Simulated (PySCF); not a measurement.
## Geometry relaxation, with input and output: H₂

- system: H₂
- method: RKS PBE0-D4/def2-TZVP, density fitting (PySCF 2.14.0)

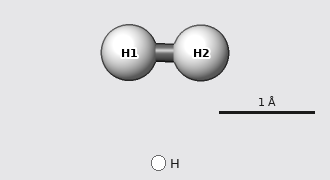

**Figure 1.** The starting structure (ball-and-stick view, seen on its broad side; atoms are numbered from 1 in the order of the input). Bond lengths as drawn: H–H 0.76 Å.

### The input
```python
import json, numpy as np
from pyscf import gto, scf, dft, mp, cc
EV, BOHR = 27.211386245988, 0.529177210903
mol = gto.M(atom="""
H 0.766852 -0.880520 0.851209
H 0.285839 -1.322953 0.471439
""", basis="def2-tzvp", charge=0, spin=0, max_memory=7225, verbose=0)
def mean_field(mol, dm=None):
    mf = dft.RKS(mol, xc="pbe0").density_fit()
    mf.conv_tol = 1e-9; mf.grids.level = 4
    mf.kernel(dm0=dm)
    if not mf.converged: mf = mf.newton().run(mf.mo_coeff, mf.mo_occ)
    assert mf.converged
    return mf
def d4(mol):
    from pyscf.dispersion.dftd4 import DFTD4Dispersion
    real = gto.M(atom=[(mol.atom_pure_symbol(i), mol.atom_coord(i)) for i in range(2)], unit='B', charge=mol.charge, spin=None, basis='def2-svp', verbose=0)
    r = DFTD4Dispersion(real, xc="pbe0", atm=True).get_dispersion(grad=True); return r["energy"], r["gradient"]
def energy_and_gradient(mol, dm=None):
    mf = mean_field(mol, dm); e, g = d4(mol)
    return mf, (mf.e_tot + e) * EV, (mf.nuc_grad_method().kernel()[:2] + g) * EV / BOHR
out = {}
# rational-function steps on a BFGS-updated Hessian; the first Hessian (eV/A^2) comes from GFN2-xTB
H = np.load("h0.npy"); x = mol.atom_coords(unit="A").ravel(); dm = old = None; trust = 0.2; steps = []
for it in range(90):
    mol.set_geom_(x.reshape(-1, 3), unit="A"); mf, e, g = energy_and_gradient(mol, dm); g = g.ravel(); dm = mf.make_rdm1()
    print(f"relax step {it + 1}: E = {e:.6f} eV, largest force component {abs(g).max():.4f} eV/A", flush=True); steps.append([e, x.reshape(-1, 3).tolist(), (-g).reshape(-1, 3).tolist()])
    if abs(g).max() < 0.008: out['converged'] = True; break
    if old is not None:
        s, z = x - old[0], g - old[1]
        if s @ z > 1e-8: H = H + np.outer(z, z) / (s @ z) - np.outer(H @ s, H @ s) / (s @ H @ s)
        trust = max(0.03, trust / 2) if e > old[2] + 1e-4 else min(0.35, trust * 1.3)
    w, V = np.linalg.eigh(H); w = np.maximum(abs(w), 0.08); f = V.T @ g; M = np.diag(np.append(w, 0.0)); M[-1, :-1] = M[:-1, -1] = f
    dx = V @ (-f / (w - np.linalg.eigvalsh(M)[0])); big = np.linalg.norm(dx.reshape(-1, 3), axis=1).max(); dx *= min(1, trust / big)
    old = (x, g, e); x = x + dx
out.update(energy=e, forces=steps[-1][2], positions=steps[-1][1], steps=steps)
out['s2'] = mf.spin_square()[0]; out['nelec'] = mol.nelec
print(f"Total energy {out['energy']:.6f} eV, <S^2> {out['s2']:.4f}")
json.dump(out, open("out.json", "w"), default=float)
```

Run on 4 threads of Oxide Virtual Turin-like, 27 GiB of memory available, shared host.

Launched with:
```bash
OMP_NUM_THREADS=4 python run.py
```

### Log
```
relax step 1: E = -31.789089 eV, largest force component 0.2190 eV/A
relax step 2: E = -31.790752 eV, largest force component 0.0373 eV/A
relax step 3: E = -31.790800 eV, largest force component 0.0012 eV/A
```

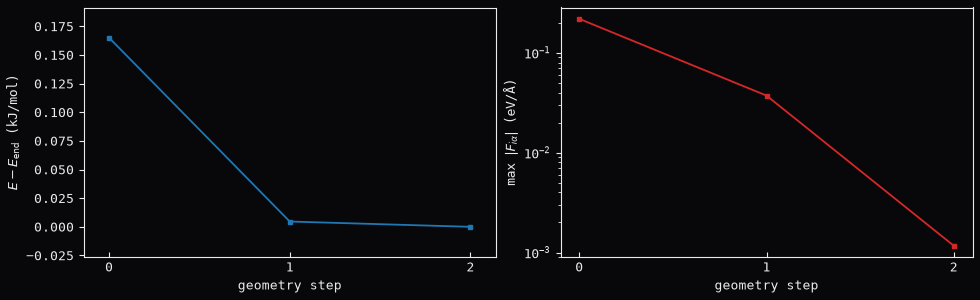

**Figure 2.** Progress of the relaxation, step by step (the first geometry is step 0 here and step 1 in the log). The largest moves after the best rigid fit, 0.005 Å, are those of H1 and H2. Among the contacts that change: H1–H2 0.756 → 0.746 Å. Over 2 geometry steps the energy falls by 0.17 kJ/mol. Largest force component: 0.22 eV/Å at the start, 0.0012 eV/Å at the end. (Atoms are counted from 1 in the order of the input.)

```
Total energy -31.790800 eV, <S^2> 0.0000
```

### Trajectory as extended XYZ (Å, eV, eV/Å), 3 frames, from step=1 to step=3
```
2
Properties=species:S:1:pos:R:3:forces:R:3 step=1 energy=-31.78909
H     0.7669   -0.8805    0.8512   -0.2190  -0.2014  -0.1729
H     0.2858   -1.3230    0.4714    0.2190   0.2014   0.1729
2
Properties=species:S:1:pos:R:3:forces:R:3 step=2 energy=-31.79075
H     0.7632   -0.8839    0.8483    0.0373   0.0343   0.0295
H     0.2895   -1.3196    0.4743   -0.0373  -0.0343  -0.0295
2
Properties=species:S:1:pos:R:3:forces:R:3 step=3 energy=-31.79080
H     0.7637   -0.8834    0.8487   -0.0012  -0.0011  -0.0009
H     0.2890   -1.3201    0.4739    0.0012   0.0011   0.0009
```

### Key numbers

```tsv
quantity	value
outcome	converged
total energy	−31.7908 eV
largest force (length of the vector) at the end	0.002 eV/Å
wall time	1.3 s (CPU time 2.3 s)
peak memory	0.17 GiB
```
